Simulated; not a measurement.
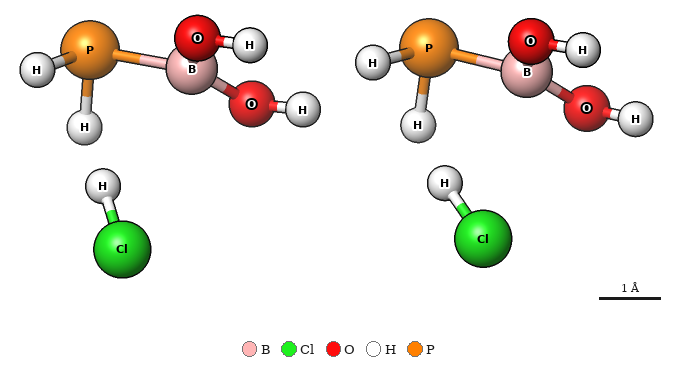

Two geometries of BPH₅O₂Cl, drawn at one scale. One is the start of a relaxation, the other its converged end. Style: ball-and-stick. Shown at a tilt.

The calculation used RKS PBE-D4/def2-SVP. Settings: no spin polarisation; force threshold 0.03 eV/Å; at most 50 steps.

Question: Which of the two is the end point?

Answer: The left one is the relaxed one. The run was meant to prepare an end point of a later path (reaction) calculation, from a guessed geometry; whether the relaxed structure still is that end point isn't judged here. The energy falls by 1.32 kcal/mol in 7 accepted moves (8 points after the start). The largest force component goes from 0.7 to 0.013 eV/Å. The line search rejected the trial step at point 2 of the run, counted from 0. The largest move after the best rigid fit is that of the Cl atom, 0.42 Å. Largest moves by element: Cl 0.42 Å, H 0.19 Å, O 0.09 Å, B 0.07 Å, P 0.04 Å. Some distances before and after: Cl–H 1.342 → 1.310 Å, B–P 1.926 → 1.954 Å. The run took 16 s on 2 threads of Arm Neoverse V2, with other jobs on the host, peak memory 0.15 GiB.

Limits of the set-up: the start holds two separate molecules, 2.2 Å apart at their closest, whose relative position is a soft coordinate.
